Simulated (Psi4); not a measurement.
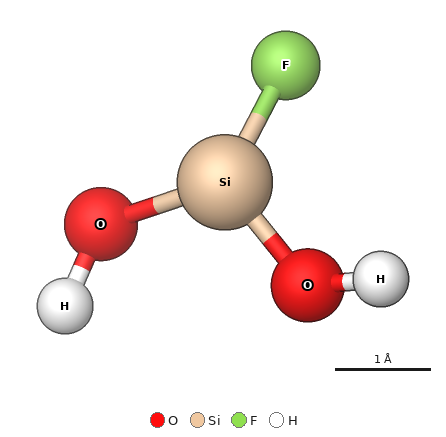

Figure 1. The input geometry (ball-and-stick view, seen at a tilt).

## Single-point calculation of SiH$_{2}$O$_{2}$F (part 1 of 2)

The run: single-point calculation of SiH$_{2}$O$_{2}$F, multiplicity 2. Method and program: PBE/def2-SVP, UKS, dispersion D3(BJ) (Psi4 1.11).

**Input file (fh2o2si.dat)**
```
memory 1600 MB

molecule {
  0 2
  O     -1.68712670     1.78385800    -0.74993025
  Si     0.71320343    -0.11682854    -0.41015750
  O      0.65441216    -1.05956944     2.04732928
  F      0.29084964    -2.30909982    -2.43178650
  H     -1.99760870     2.96833833     0.58686201
  H      2.06414785    -2.05337641     2.60498746
  units au
  symmetry c1
}

set reference uks

set reference uhf
set stability_analysis follow
set max_attempts 5
energy("scf/def2-SVP")
set reference uks
set stability_analysis none
set guess read
set guess_mix false

E, wfn = energy("pbe-d3(bj)/def2-SVP", return_wfn=True)
print_variables()
```

Run on 1 thread of AMD EPYC (Zen 5), 32 GiB of memory available, shared host.

Launch command:
```bash
psi4 -n 1 fh2o2si.dat fh2o2si.out
```

**Log**
```
Psi4 1.11 release

   => Loading Basis Set <=

    Name: DEF2-SVP
    Role: ORBITAL
    Keyword: BASIS

         ---------------------------------------------------------
                                   SCF
                              UHF Reference
                        1 Threads,   1525 MiB Core
         ---------------------------------------------------------

  ==> Geometry <==

    Molecular point group: c1
    Full point group: C1

    Geometry (in Bohr), charge = 0, multiplicity = 2:

       Center              X                  Y                   Z               Mass
    ------------   -----------------  -----------------  -----------------  -----------------
         O           -1.798607404188     2.211498301791    -0.333703313195    15.994914619570
         SI           0.601722725812     0.310811761791     0.006069436805    27.976926534650
         O            0.542931455812    -0.631929138209     2.463556216805    15.994914619570
         F            0.179368935812    -1.881459518209    -2.015559563195    18.998403162730
         H           -2.109089404188     3.395978631791     1.003088946805     1.007825032230
         H            1.952667145812    -1.625736108209     3.021214396805     1.007825032230

  Running in c1 symmetry.

  Rotational constants: A =      0.29081  B =      0.24838  C =      0.14616 [cm^-1]
  Rotational constants: A =   8718.16383  B =   7446.20915  C =   4381.68286 [MHz]
  Nuclear repulsion =  186.723658611118793

  Charge       = 0
  Multiplicity = 2
  Electrons    = 41
  Nalpha       = 21
  Nbeta        = 20

  ==> Algorithm <==

  SCF Algorithm Type is DF.
  DIIS enabled.
  MOM disabled.
  Fractional occupation disabled.
  Guess Type is SAD.
  Energy threshold   = 1.00e-06
  Density threshold  = 1.00e-06
  Integral threshold = 1.00e-12

  ==> Primary Basis <==

  Basis Set: DEF2-SVP
    Blend: DEF2-SVP
    Number of shells: 32
    Number of basis functions: 70
    Number of Cartesian functions: 74
    Spherical Harmonics?: true
    Max angular momentum: 2

   => Loading Basis Set <=

    Name: (DEF2-SVP AUX)
    Role: JKFIT
    Keyword: DF_BASIS_SCF

  ==> Integral Setup <==

  DFHelper Memory: AOs need 0.017 GiB; user supplied 1.118 GiB.
  SCF_SUBTYPE=INCORE selected. In-core MEM_DF algorithm will be used.
  Using in-core AOs.

  ==> MemDFJK: Density-Fitted J/K Matrices <==

    J tasked:                   Yes
    K tasked:                   Yes
    wK tasked:                   No
    Memory [MiB]:              1144
    Algorithm:                 Core
    Schwarz Cutoff:           1E-12
    Mask sparsity (%):       0.3673
    Fitting Condition:        1E-10

   => Auxiliary Basis Set <=

  Basis Set: (DEF2-SVP AUX)
    Blend: DEF2-UNIVERSAL-JKFIT
    Number of shells: 125
    Number of basis functions: 395
    Number of Cartesian functions: 474
    Spherical Harmonics?: true
    Max angular momentum: 4

  Minimum eigenvalue in the overlap matrix is 1.3994501178E-02.
  Reciprocal condition number of the overlap matrix is 3.2916367009E-03.
    Using symmetric orthogonalization.

  ==> Pre-Iterations <==

  SCF Guess: Superposition of Atomic Densities via on-the-fly atomic UHF (no occupation information).

   -------------------------
    Irrep   Nso     Nmo
   -------------------------
     A         70      70
   -------------------------
    Total      70      70
   -------------------------

  ==> Iterations <==

                           Total Energy        Delta E     RMS |[F,P]|

   @DF-UHF iter SAD:  -538.42744308411272   -5.38427e+02   0.00000e+00
   @DF-UHF iter   1:  -538.85633405803321   -4.28891e-01   8.90556e-03 DIIS/ADIIS
   @DF-UHF iter   2:  -538.96899347868896   -1.12659e-01   5.12741e-03 DIIS/ADIIS
   @DF-UHF iter   3:  -539.01324605965442   -4.42526e-02   5.43753e-04 DIIS/ADIIS
   @DF-UHF iter   4:  -539.01441431079388   -1.16825e-03   1.32635e-04 DIIS/ADIIS
   @DF-UHF iter   5:  -539.01449422098972   -7.99102e-05   5.50609e-05 DIIS
   @DF-UHF iter   6:  -539.01450898794519   -1.47670e-05   1.98813e-05 DIIS
   @DF-UHF iter   7:  -539.01451197749532   -2.98955e-06   5.96514e-06 DIIS
   @DF-UHF iter   8:  -539.01451227503173   -2.97536e-07   1.80251e-06 DIIS
   @DF-UHF iter   9:  -539.01451229860925   -2.35775e-08   6.50268e-07 DIIS
  Energy and wave function converged.

    Wavefunction stable under totally symmetric rotations.
    Lowest totally symmetric eigenvalue: 0.250617
    Lowest UHF->UHF stability eigenvalues:
       A 0.250617

    Stability analysis over.

  ==> Post-Iterations <==

   @Spin Contamination Metric:   2.203455259E-03
   @S^2 Expected:                7.500000000E-01
   @S^2 Observed:                7.522034553E-01
   @S   Expected:                5.000000000E-01
   @S   Observed:                5.000000000E-01

    Orbital Energies [Eh]
    ---------------------

    Alpha Occupied:

       1A    -68.807731     2A    -26.259059     3A    -20.585004
       4A    -20.547989     5A     -6.183822     6A     -4.299045
       7A     -4.293090     8A     -4.289939     9A     -1.550746
      10A     -1.435275    11A     -1.324935    12A     -0.830989
      13A     -0.746540    14A     -0.705161    15A     -0.674599
      16A     -0.654897    17A     -0.629483    18A     -0.599261
      19A     -0.556292    20A     -0.526362    21A     -0.339759

    Alpha Virtual:

      22A      0.159097    23A      0.189587    24A      0.231075
      25A      0.259251    26A      0.322161    27A      0.392162
      28A      0.596015    29A      0.604181    30A      0.646413
      31A      0.686640    32A      0.751172    33A      0.851252
      34A      0.891953    35A      0.947409    36A      1.046145
      37A      1.064764    38A      1.208955    39A      1.253682
      40A      1.295931    41A      1.356238    42A      1.440185
      43A      1.454313    44A      1.478591    45A      1.588479
      46A      1.620378    47A      1.633985    48A      1.672352
      49A      1.703298    50A      1.748864    51A      1.908666
      52A      1.955998    53A      2.043740    54A      2.507027
      55A      2.563901    56A      3.035492    57A      3.086371
      58A      3.187149    59A      3.269945    60A      3.309018
      61A      3.351284    62A      3.457691    63A      3.481886
      64A      3.522565    65A      3.595883    66A      3.636719
      67A      3.666521    68A      3.953224    69A      4.055876
      70A      4.112598

    Beta Occupied:

       1A    -68.802088     2A    -26.255145     3A    -20.580785
       4A    -20.543525     5A     -6.174454     6A     -4.292411
       7A     -4.286442     8A     -4.278506     9A     -1.539409
      10A     -1.422443    11A     -1.312774    12A     -0.824066
      13A     -0.734592    14A     -0.694657    15A     -0.648732
      16A     -0.640121    17A     -0.617401    18A     -0.592393
      19A     -0.542304    20A     -0.511599

    Beta Virtual:

      21A      0.079089    22A      0.172775    23A      0.202240
      24A      0.272461    25A      0.296884    26A      0.329869
      27A      0.461125    28A      0.605782    29A      0.614489
      30A      0.669116    31A      0.723693    32A      0.780136
      33A      0.897270    34A      0.905658    35A      0.956702
      36A      1.051575    37A      1.071572    38A      1.216061
      39A      1.258885    40A      1.307201    41A      1.363326
      42A      1.443724    43A      1.459978    44A      1.489908
      45A      1.594990    46A      1.628354    47A      1.638626
      48A      1.677081    49A      1.704690    50A      1.752401
      51A      1.911393    52A      1.957637    53A      2.049058
      54A      2.509196    55A      2.566145    56A      3.043317
      57A      3.095474    58A      3.193267    59A      3.274036
      60A      3.314308    61A      3.357831    62A      3.461240
      63A      3.485310    64A      3.529505    65A      3.602423
      66A      3.644037    67A      3.670825    68A      3.959232
      69A      4.059232    70A      4.115916

    Final Occupation by Irrep:
              A
    DOCC [    20 ]
    SOCC [     1 ]
    NA   [    21 ]
    NB   [    20 ]

  @DF-UHF Final Energy:  -539.01451229860925

   => Energetics <=

    Nuclear Repulsion Energy =            186.7236586111187933
    One-Electron Energy =               -1120.3425185188029900
    Two-Electron Energy =                 394.6043476090749209
    Total Energy =                       -539.0145122986092474

  UHF NO Occupations:
  HONO-2 :   19  A 1.9998060
  HONO-1 :   20  A 1.9993242
  HONO-0 :   21  A 1.0000000
  LUNO+0 :   22  A 0.0006758
  LUNO+1 :   23  A 0.0001940
  LUNO+2 :   24  A 0.0001289
  LUNO+3 :   25  A 0.0000385

Computation Completed

Properties will be evaluated at   0.000000,   0.000000,   0.000000 [a0]

Properties computed using the SCF density matrix

 Multipole Moments:

 ------------------------------------------------------------------------------------
     Multipole            Electronic (a.u.)      Nuclear  (a.u.)        Total (a.u.)
 ------------------------------------------------------------------------------------

 L = 1.  Multiply by 2.5417464519 to convert [e a0] to [Debye]
 Dipole X            :          0.9928092           -0.1633913            0.8294180
 Dipole Y            :         -1.5885338            1.8250248            0.2364910
 Dipole Z            :         -1.7410399            3.0080626            1.2670227
 Magnitude           :                                                    1.5327129

 ------------------------------------------------------------------------------------

	total time  =          1 seconds =       0.02 minutes

   => Loading Basis Set <=

    Name: DEF2-SVP
    Role: ORBITAL
    Keyword: BASIS

   => PBE-D3(BJ): Empirical Dispersion <=

        s6 =       1.000000
        s8 =       0.787500
        a1 =       0.428900
        a2 =       4.440700

         ---------------------------------------------------------
                                   SCF
                              UKS Reference
                        1 Threads,   1525 MiB Core
         ---------------------------------------------------------

  ==> Geometry <==

    Molecular point group: c1
    Full point group: C1

    Geometry (in Bohr), charge = 0, multiplicity = 2:

       Center              X                  Y                   Z               Mass
    ------------   -----------------  -----------------  -----------------  -----------------
         O           -1.798607404188     2.211498301791    -0.333703313195    15.994914619570
         SI           0.601722725812     0.310811761791     0.006069436805    27.976926534650
         O            0.542931455812    -0.631929138209     2.463556216805    15.994914619570
         F            0.179368935812    -1.881459518209    -2.015559563195    18.998403162730
         H           -2.109089404188     3.395978631791     1.003088946805     1.007825032230
         H            1.952667145812    -1.625736108209     3.021214396805     1.007825032230

  Running in c1 symmetry.

  Rotational constants: A =      0.29081  B =      0.24838  C =      0.14616 [cm^-1]
  Rotational constants: A =   8718.16383  B =   7446.20915  C =   4381.68286 [MHz]
  Nuclear repulsion =  186.723658611118793

  Charge       = 0
  Multiplicity = 2
  Electrons    = 41
  Nalpha       = 21
  Nbeta        = 20
```

Cost: the Psi4 run behind this (6 atoms in its input) took 5.7 s of wall time on one thread of AMD EPYC 9R45 (Zen 5). The machine was shared with other jobs, which can slow a run.
